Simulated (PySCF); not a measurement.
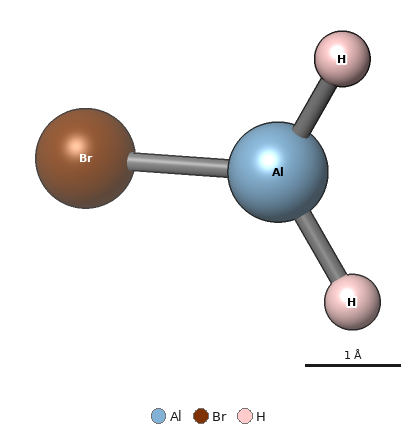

Fig. 1: The input geometry (ball-and-stick view, seen at a tilt). Sticks mark near contacts. Bond lengths as drawn: Al–Br 2.22 Å and Al–H 1.50 to 1.58 Å.

Geometry relaxation of AlH2Br

AlH2Br, computed with PBE0-D3(BJ)/def2-SVP geometry optimisation, gas phase (PySCF 2.14.0).

### Input file
```
{"job": {"xc": "PBE0", "basis": "def2-SVP", "d3": "d3bj", "grid": 1, "shake": 0.01, "kind": "geom"}, "charge": 0, "multiplicity": 1}
Al    -0.142850    -0.016760    -0.192830
Br     2.042930    -0.107610    -0.541750
H     -0.977130     1.249480    -0.627130
H     -0.884960    -1.150490     0.457070
```

The first line tells a small driver script what to run in PySCF; the rest is the geometry in Å.

Machine: 1 CPU thread, shared host.

Command:
```bash
OMP_NUM_THREADS=1 python <driver script> task.json out
```

### What the program printed
```
step   0  E = -2817.02631915  max force = 0.021245
step   1  E = -2817.02909696  max force = 0.005727
step   2  E = -2817.02928972  max force = 0.001539
step   3  E = -2817.02929984  max force = 0.000526
step   4  E = -2817.02929723  max force = 0.000851
step   5  E = -2817.02929964  max force = 0.000304
optimisation converged
```

### Trajectory as extended XYZ (Å, eV, eV/Å), 6 frames, from step=0 to step=5
```
4
Properties=species:S:1:pos:R:3:forces:R:3 step=0 energy=-76655.19060
Al   -0.1429   -0.0168   -0.1928   -0.2797   0.9595  -0.3996
Br    2.0429   -0.1076   -0.5417    0.5883  -0.0394  -0.0797
H    -0.9771    1.2495   -0.6271    0.1265   0.1723  -0.0992
H    -0.8850   -1.1505    0.4571   -0.4350  -1.0924   0.5784
4
Properties=species:S:1:pos:R:3:forces:R:3 step=1 energy=-76655.26619
Al   -0.2997   -0.1126   -0.1606   -0.2945  -0.2214   0.1491
Br    1.9250   -0.2533   -0.4700    0.0980  -0.0263  -0.0002
H    -1.0246    1.2044   -0.6555    0.0171  -0.0315   0.0115
H    -1.0435   -1.3514    0.5438    0.1794   0.2791  -0.1604
4
Properties=species:S:1:pos:R:3:forces:R:3 step=2 energy=-76655.27143
Al   -0.3035   -0.1127   -0.1622   -0.0791  -0.0540   0.0464
Br    1.9272   -0.2678   -0.4615    0.0217  -0.0057  -0.0008
H    -1.0308    1.2012   -0.6531    0.0184   0.0093  -0.0118
H    -1.0357   -1.3336    0.5343    0.0390   0.0504  -0.0339
4
Properties=species:S:1:pos:R:3:forces:R:3 step=3 energy=-76655.27171
Al   -0.3067   -0.1133   -0.1563   -0.0036   0.0147  -0.0271
Br    1.9252   -0.2727   -0.4587    0.0035  -0.0097   0.0115
H    -1.0212    1.2033   -0.6583    0.0048   0.0065   0.0022
H    -1.0402   -1.3301    0.5310   -0.0048  -0.0116   0.0134
4
Properties=species:S:1:pos:R:3:forces:R:3 step=4 energy=-76655.27164
Al   -0.3091   -0.1156   -0.1634    0.0259   0.0438   0.0014
Br    1.9251   -0.2798   -0.4514   -0.0079  -0.0114   0.0012
H    -1.0151    1.2080   -0.6595    0.0014  -0.0032  -0.0096
H    -1.0438   -1.3254    0.5320   -0.0195  -0.0291   0.0069
4
Properties=species:S:1:pos:R:3:forces:R:3 step=5 energy=-76655.27170
Al   -0.3083   -0.1128   -0.1619    0.0122   0.0156   0.0003
Br    1.9252   -0.2851   -0.4492   -0.0072  -0.0055   0.0024
H    -1.0140    1.2095   -0.6619    0.0062   0.0000  -0.0057
H    -1.0458   -1.3244    0.5306   -0.0112  -0.0101   0.0030
```

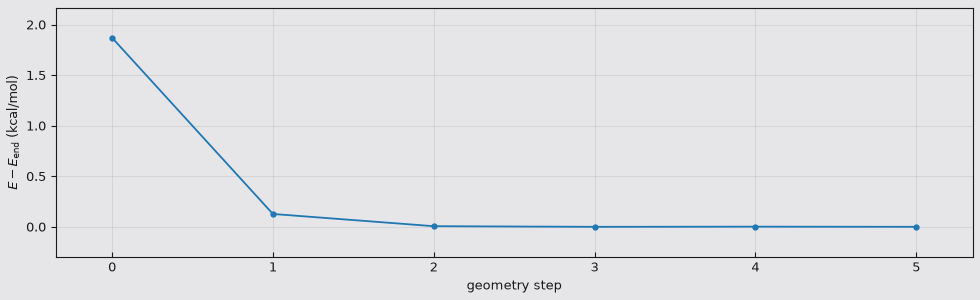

Fig. 2: Progress of the relaxation, step by step (steps are counted from 0).

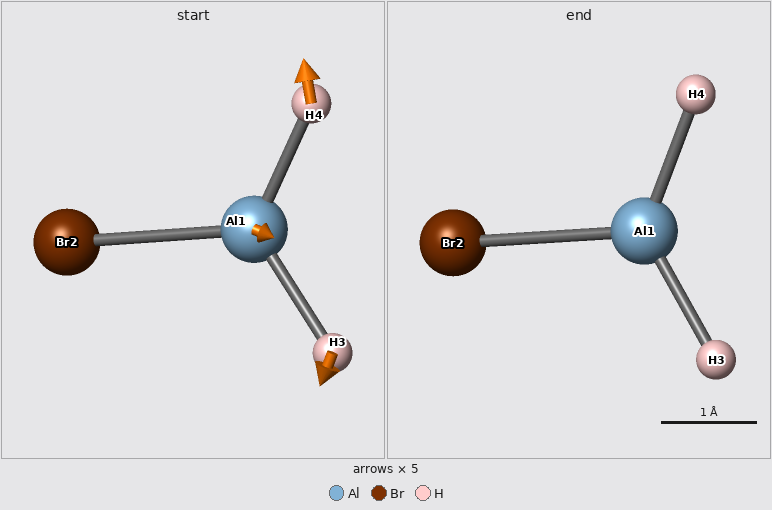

Fig. 3: Before (left) and after (right) the relaxation, at one scale (ball-and-stick view, seen at a tilt). The orange arrows give the displacements, magnified 5 times. Over 5 geometry steps the energy falls by 1.87 kcal/mol. Largest force component: 1.1 eV/Å at the start, 0.016 eV/Å at the end. H4 moves most after the best rigid fit: 0.097 Å. Largest moves by element: H 0.097 Å, Al 0.049 Å, Br 0.007 Å. Distances before and after: Al1–H4 1.503 → 1.578 Å, Al1–Br2 2.215 → 2.259 Å. Among the angles that change: H3–Al1–H4 117.6° → 124.9°, Br2–Al1–H4 121.6° → 117.3°, Br2–Al1–H3 120.8° → 117.7°. (Atoms are counted from 1 in the order of the input.)

### Summary

```csv
quantity,value
outcome,converged
total energy,−2817.029300 hartree
dipole moment,1.21 D
point group,C2v
wall time,11 s
peak memory,0.28 GiB
```

Hardware: one thread of Arm Neoverse N1. The machine was shared with other jobs.
